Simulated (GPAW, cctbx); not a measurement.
# Where the spherical-atom model fails for NaWO₃

NaWO₃ (space group Pm3̄m, No. 221), a = 3.915 Å. X-ray intensities were simulated from a density by PBE in GPAW (a 550 eV cutoff and 5 × 5 × 5 k-points), with known thermal motion and noise (60,000 counts for the strongest reflection, and 0.5 % on top), and then refined in cctbx with spherical atoms, as is usual. The goodness of fit tells how far the misfit exceeds the noise, for three ranges of the data; d is the spacing of the reflecting planes.

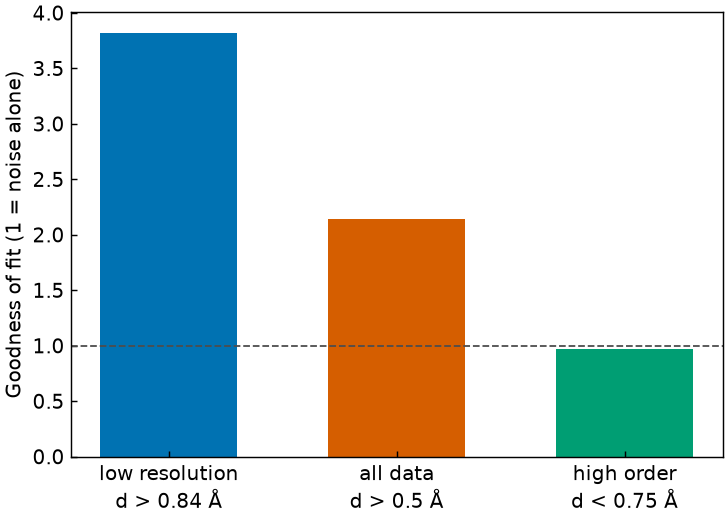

With the low-resolution data alone the goodness of fit is 3.8, with the high-order data 1.0. Electrons moved by bonding scatter mostly to low angles, and spherical atoms can't follow them there. In all three fits the displacement parameters stay within 5 % or three standard uncertainties of the true ones.

| data | unique reflections | goodness of fit | R1 (%) |
| --- | --- | --- | --- |
| low resolution | 22 | 3.82 | 0.34 |
| all data | 76 | 2.14 | 0.20 |
| high order | 46 | 0.97 | 0.10 |

The run says nothing on whether this crystal structure is the stable one.

Wall times of the underlying runs (NaWO3), on shared hosts:

| program | run | level | atoms | k-mesh | cutoff | hardware | runs | wall time |
| --- | --- | --- | --- | --- | --- | --- | --- | --- |
| GPAW | SCF and density | PBE | 5 | 5×5×5 | 550 eV | 4 MPI ranks of Arm Neoverse V1 | 1 | 9.9 s |
| cctbx | simulated reflections | – | – | – | – | 1 thread of Arm Neoverse V1 | 1 | 0.36 s |
| cctbx | refinement | – | – | – | – | 1 thread of Arm Neoverse V1 | 3 | 0.45 to 0.51 s each |

Each time is that of one step. Some steps read the files of earlier runs, which need not all be listed here.
